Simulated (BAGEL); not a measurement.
# [BF2]+ (SMILES F[B+]F) at FCI/STO-3G (density fitting with cc-pvqz-jkfit)

What is the vertical singlet–triplet gap of [BF2]+ at FCI/STO-3G (density fitting with cc-pvqz-jkfit)? 

Program for the calculation: BAGEL 1.2.2.

4 further runs of the same task are left out: 2 that didn't finish, 2 set aside as unsound or not needed.

## 1. The system as given

[BF2]+ has 3 atoms, charge +1, and is taken as a singlet. As SMILES, `F[B+]F`. Geometry: relaxed at PBE0-D4/def2-TZVP.

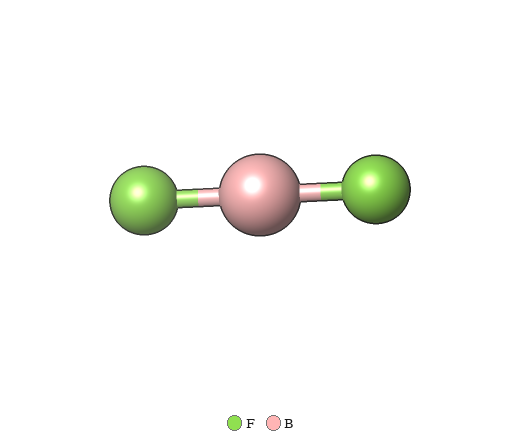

The structure, seen from a chosen angle (fluorine green, boron pink).

## 2. The energy at FCI/STO-3G (density fitting with cc-pvqz-jkfit)

fci.json

```json
{ "bagel" : [

{
  "title" : "molecule",
  "basis" : "sto-3g",
  "df_basis" : "cc-pvqz-jkfit",
  "angstrom" : "true",
  "geometry" : [
    { "atom" : "F", "xyz" : [       0.329710,       1.140520,       0.307700 ] },
    { "atom" : "B", "xyz" : [       0.000000,       0.000000,       0.000000 ] },
    { "atom" : "F", "xyz" : [      -0.329720,      -1.140520,      -0.307700 ] }
  ]
},

{
  "title" : "hf",
  "charge" : 1
},

{
  "title" : "fci",
  "nstate" : 1,
  "charge" : 1,
  "ncore" : 3
}

]}
```

The run is started by

```sh
$ BAGEL_NUM_THREADS=1 BAGEL fci.json > fci.out
```

What it wrote:

```text
* using 1 threads per process

  ===============================================================
  ===============================================================

  *** Geometry ***

  { "atom" : "F", "xyz" : [      0.623062,      2.155270,      0.581469 ] },
  { "atom" : "B", "xyz" : [      0.000000,      0.000000,      0.000000 ] },
  { "atom" : "F", "xyz" : [     -0.623080,     -2.155270,     -0.581469 ] },

  Number of auxiliary basis functions:      318

  Since a DF basis is specified, we compute 2- and 3-index integrals:
    o Being stored without compression. Storage requirement is 0.001 GB

  Number of basis functions:       15
  Number of electrons      :       23

    * METHOD: MOLECULE                             0.06

  *** RHF ***

  === Nuclear Repulsion ===
    56.3069692871

      * DIIS with orbital gradients will be used.

  === RHF iteration (sto-3g) ===
      0       -220.19243273          0.03557139           0.00
      1       -220.26597377          0.01212984           0.00
      2       -220.27285604          0.00158400           0.00
      3       -220.27304705          0.00020355           0.00
      4       -220.27305300          0.00005044           0.00
      5       -220.27305330          0.00000094           0.00
      6       -220.27305330          0.00000010           0.00
      7       -220.27305330          0.00000001           0.00
      8       -220.27305330          0.00000000           0.00
    * SCF iteration converged.

    * Permanent dipole moment:
           (   -0.000010,    -0.000001,    -0.000000) a.u.

    * METHOD: HF                                   0.05

  ---------------------------
        FCI calculation
  ---------------------------

  Performs exactly the same way as Knowles & Handy 1984 CPL

  o alpha-beta strings
      length:           990
  o size of the space
      determinant space:  245025
      spin-adapted space: 70785

  o single displacement lists (alpha)
      length:         19800
  o single displacement lists (beta)
      length:         19800

     guess   0:   closed 11111111....         open ............

  === FCI iteration ===

      0  0      -220.27305330     1.02e-03      0.43
      1  0      -220.37181196     5.69e-04      0.42
      2  0      -220.39575974     2.53e-04      0.43
      3  0      -220.39937494     1.32e-04      0.42
      4  0      -220.40032472     6.00e-05      0.42
      5  0      -220.40045811     2.60e-05      0.44
      6  0      -220.40049343     1.25e-05      0.43
      7  0      -220.40049831     4.47e-06      0.42
      8  0      -220.40049926     2.00e-06      0.42
      9  0      -220.40049945     7.77e-07      0.42
     10  0      -220.40049948     2.86e-07      0.42
     11  0      -220.40049948     1.11e-07      0.42
     12  0      -220.40049948     4.11e-08      0.42
     13  0      -220.40049948     1.51e-08      0.45
     14  0      -220.40049948     5.41e-09      0.46
     15  0      -220.40049948     1.98e-09      0.43
     16  0      -220.40049948     7.61e-10      0.45
     17  0      -220.40049948     2.96e-10      0.45
     18  0      -220.40049948     1.27e-10      0.45
     19  0 *    -220.40049948     6.31e-11      0.41

     * ci vector, state   0, <S^2> = 0.0000
       22222222....    -0.9582230480
       2222222..2..     0.0587527515
       222222.22...     0.0587527514
       222222baab..    -0.0540406157
       222222abba..    -0.0540406157
       2222a222.b..    -0.0533506288
       2222b222.a..    -0.0533506288
       22222a22b...    -0.0533506288
       22222b22a...    -0.0533506288
       222222aabb..     0.0507188984
       222222bbaa..     0.0507188984

    * METHOD: FCI                                  8.76

  ===============================================================
```

It took 9.3 s on 1 thread of Arm Neoverse V2, shared host; peak memory 0.41 GiB.

## 3. The triplet at the same level

fci.json

```json
{ "bagel": [

{
  "title": "molecule",
  "basis": "sto-3g",
  "df_basis": "cc-pvqz-jkfit",
  "angstrom": "true",
  "geometry": [
    { "atom": "F", "xyz": [       0.329710,       1.140520,       0.307700 ] },
    { "atom": "B", "xyz": [       0.000000,       0.000000,       0.000000 ] },
    { "atom": "F", "xyz": [      -0.329720,      -1.140520,      -0.307700 ] }
  ]
},

{
  "title": "hf",
  "charge": 1
},

{
  "title": "fci",
  "nstate": 1,
  "charge": 1,
  "ncore": 3,
  "nspin": 2
}

]}
```

The run is started by

```sh
$ BAGEL_NUM_THREADS=1 BAGEL fci.json > fci.out
```

What it wrote:

```text
* using 1 threads per process

  ===============================================================
  ===============================================================

  *** Geometry ***

  { "atom" : "F", "xyz" : [      0.623062,      2.155270,      0.581469 ] },
  { "atom" : "B", "xyz" : [      0.000000,      0.000000,      0.000000 ] },
  { "atom" : "F", "xyz" : [     -0.623080,     -2.155270,     -0.581469 ] },

  Number of auxiliary basis functions:      318

  Since a DF basis is specified, we compute 2- and 3-index integrals:
    o Being stored without compression. Storage requirement is 0.001 GB

  Number of basis functions:       15
  Number of electrons      :       23

    * METHOD: MOLECULE                             0.05

  *** RHF ***

  === Nuclear Repulsion ===
    56.3069692871

      * DIIS with orbital gradients will be used.

  === RHF iteration (sto-3g) ===
      0       -220.19243273          0.03557139           0.00
      1       -220.26597377          0.01212984           0.00
      2       -220.27285604          0.00158400           0.00
[... 5 lines of this table left out ...]
      8       -220.27305330          0.00000000           0.00
    * SCF iteration converged.

    * Permanent dipole moment:
           (   -0.000010,    -0.000001,    -0.000000) a.u.

    * METHOD: HF                                   0.04
[... 53 lines left out ...]
    ** throwing out 1 trial vectors **
     33  0      -220.02449127     1.61e-09      0.29
    ** throwing out 1 trial vectors **
     34  0      -220.02449127     9.74e-10      0.29
    ** throwing out 1 trial vectors **
     35  0      -220.02449127     4.88e-10      0.28
    ** throwing out 1 trial vectors **
     36  0      -220.02449127     2.94e-10      0.28
    ** throwing out 1 trial vectors **
     37  0      -220.02449127     2.62e-10      0.29
    ** throwing out 1 trial vectors **
     38  0      -220.02449127     3.68e-10      0.29
    ** throwing out 1 trial vectors **
     39  0      -220.02449127     5.17e-10      0.29
    ** throwing out 1 trial vectors **
     40  0      -220.02449127     4.56e-10      0.29
    ** throwing out 1 trial vectors **
     41  0      -220.02449127     2.46e-10      0.28
    ** throwing out 1 trial vectors **
     42  0      -220.02449127     1.31e-10      0.28
    ** throwing out 1 trial vectors **
     43  0 *    -220.02449127     6.23e-11      0.27

     * ci vector, state   0, <S^2> = 2.0000
       2222222a.a..    -0.6677328063
       222222a2a...     0.6677326027
       2222a2b2aa..    -0.0949144333
       22222a2baa..    -0.0949143984
       2222a2a2ba..    -0.0753549034
       22222a2aab..     0.0753548706
       222ba222.aa.    -0.0706464526
       222b2a22a.a.    -0.0706464312
       22a2222a.ab.     0.0545717716
       22a222a2a.b.    -0.0545717555
       222aa222.ab.    -0.0515889431
       222a2a22a.b.    -0.0515889270

    * METHOD: FCI                                 12.49

  ===============================================================
```

It took 13 s on 1 thread of Arm Neoverse V2, shared host; peak memory 0.31 GiB.

## 4. Outcome

Level: FCI/STO-3G (density fitting with cc-pvqz-jkfit), 3 core orbitals frozen.

| quantity | value |
| --- | --- |
| singlet: total energy | -220.40050 Eh |
| triplet: total energy | -220.02449 Eh |
| vertical energy of the triplet above the singlet | 10.232 eV |

At this shape the triplet lies 10.23 eV (987 kJ/mol) above the singlet. In a minimal basis such a difference can be off by several eV, whatever the method.
